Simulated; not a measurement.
# The band structure of 1T-BiTeI, 1 layers

1T-BiTeI, 1 layers; a = 4.339 Å in the plane. The plot shows bands taken from a PBE calculation by the program (a plane-wave cutoff of 420 eV and 12 × 12 × 1 k-points). Zero is the top of the valence band.

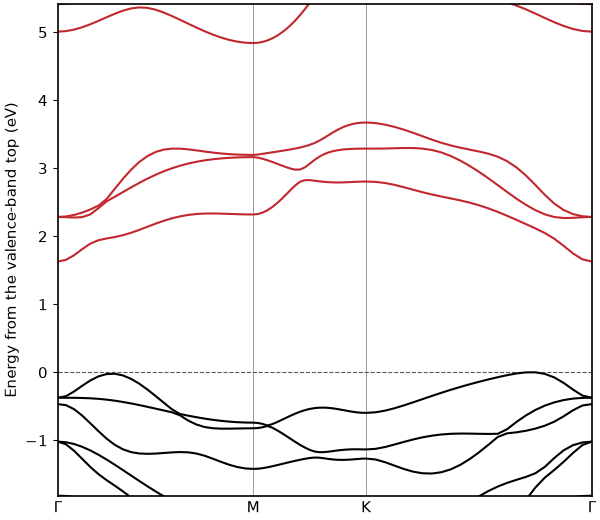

On the lines shown, the highest filled state is between Γ and K (about 25 % of the way from Γ), the lowest empty one at Γ. That makes an indirect gap of 1.63 eV. Vertical transitions start at 1.99 eV, between Γ and M (about 25 % of the way from Γ). PBE as a rule gives too small a gap, so the measured one is probably larger. Spin–orbit coupling is left out.

| point | highest filled (eV) | lowest empty (eV) | difference (eV) |
| --- | --- | --- | --- |
| Γ | −0.37 | 1.63 | 2.00 |
| M | −0.74 | 2.32 | 3.06 |
| K | −0.60 | 2.80 | 3.40 |

Cost of the run (SCF, bands and DOS, PBE, BiTeI, 3 atoms, k-mesh 12×12×1, cutoff 420 eV): 1.7 min of wall time on 2 threads of Arm Neoverse N1, shared host.
